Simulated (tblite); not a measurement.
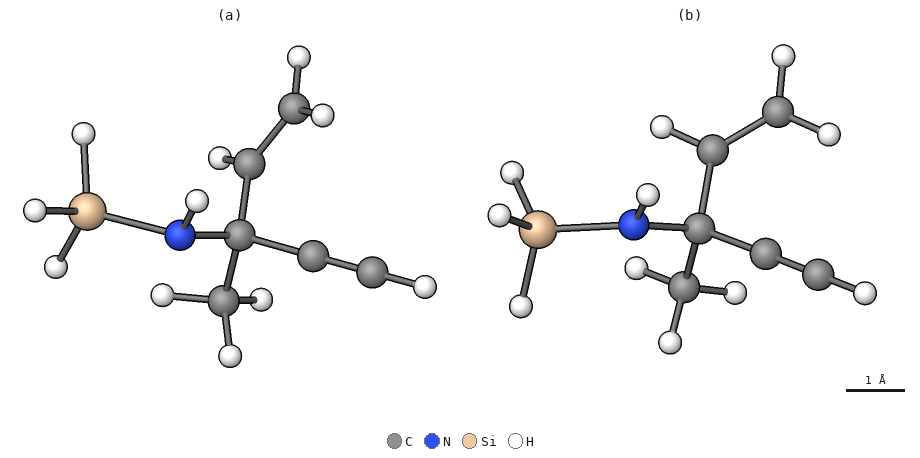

The structure of C$_{6}$H$_{11}$NSi before (left) and after (right) a relaxation, at one scale.

A ball-and-stick model, seen face on.

Theory: GFN2-xTB geometry optimisation, gas phase (tblite). 

**Describe what moved and what it gained.**

The energy falls by 48.8 kJ/mol in 156 geometry steps. The largest move after the best rigid fit is that of an H atom, 1.19 Å. Largest moves by element: H 1.19 Å, C 0.53 Å, Si 0.38 Å, N 0.22 Å. Among the contacts that change: N–Si 1.769 → 1.717 Å, H–N 1.051 → 1.009 Å, C–N 1.416 → 1.458 Å, C–C 1.478 → 1.516 Å. Among the angles between lasting bonds that change: C–N–Si 115.8° → 127.4°, C–C–C 118.8° → 125.9°, H–C–H 123.5° → 116.6°. Among other motions, groups turn about C–C by about 40°.

Run time: the GFN2-xTB geometry optimisation behind this (19 atoms in its input) took 1.2 s of wall time on one thread of Arm Neoverse V1, with a peak memory of 0.18 GiB. The host was shared with other jobs.
